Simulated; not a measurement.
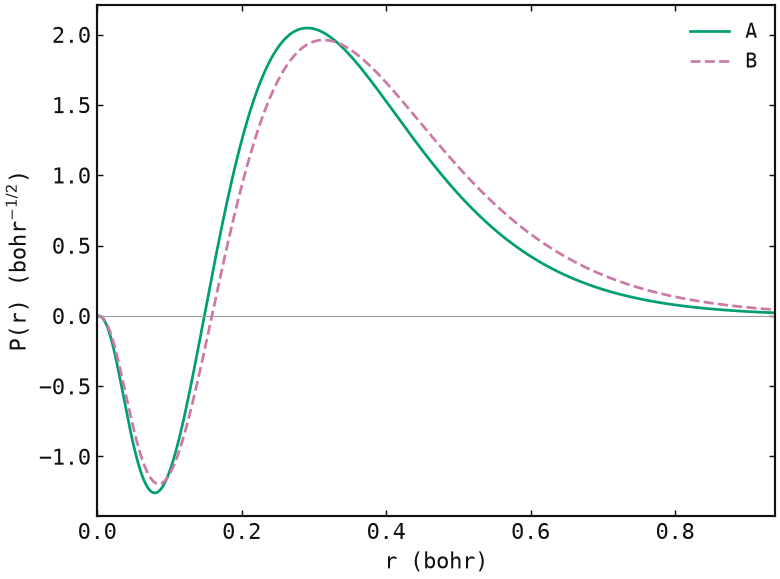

Two nuclei with the same 59 electrons, [Kr] 4d10 4f13, were computed: Es⁴⁰⁺; Pu³⁵⁺. Method: scalar-relativistic Kohn-Sham, r2SCAN, spin-unpolarised, spherical densities, finite nucleus; computed with the in-house radial solver.

The plot shows P(r) = r R(r) of the 4d orbital in both runs (large components where relativistic).

Question: Which curve belongs to which run?

Answer: A is Es⁴⁰⁺ (⟨r⟩ = 0.309 bohr, eigenvalue −2295 eV); B is Pu³⁵⁺ (⟨r⟩ = 0.335 bohr, eigenvalue −1853 eV). The larger nuclear charge pulls the orbital in.

Run times: of two timed runs behind this, the shorter took 0.09 s of wall time and the longer 0.1 s, on one thread (processor not recorded).
